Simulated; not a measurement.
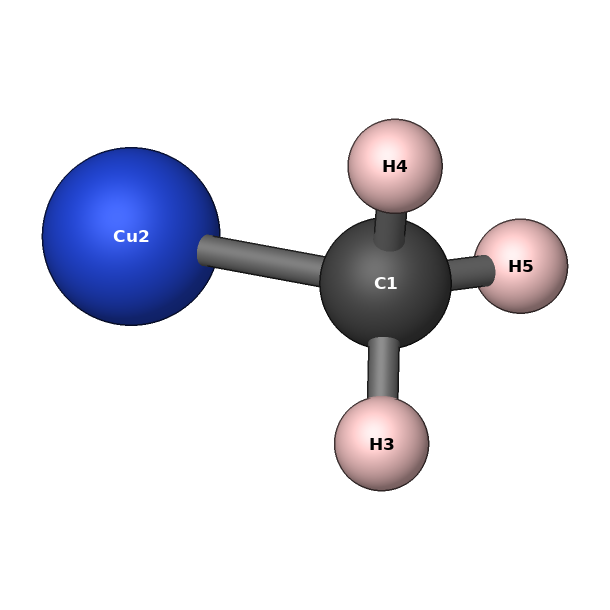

The questions are on Mulliken charges. The species is neutral and a spin singlet. Computed geometry: PBE0-D4/def2-TZVP optimisation. No frequency run is at hand to confirm it as a minimum. Level of theory: RKS PBE0-D4/def2-TZVP.

List the Mulliken charges.

```csv
atom,value (e)
C1,−0.63
Cu2,0.26
H3,0.12
H4,0.12
H5,0.12
```

Mulliken values depend strongly on the basis set and can even reverse the polarity of a bond.

The run behind this (5 atoms in its input) took 18 s of wall time on 2 threads (processor not recorded). The program was a development build.
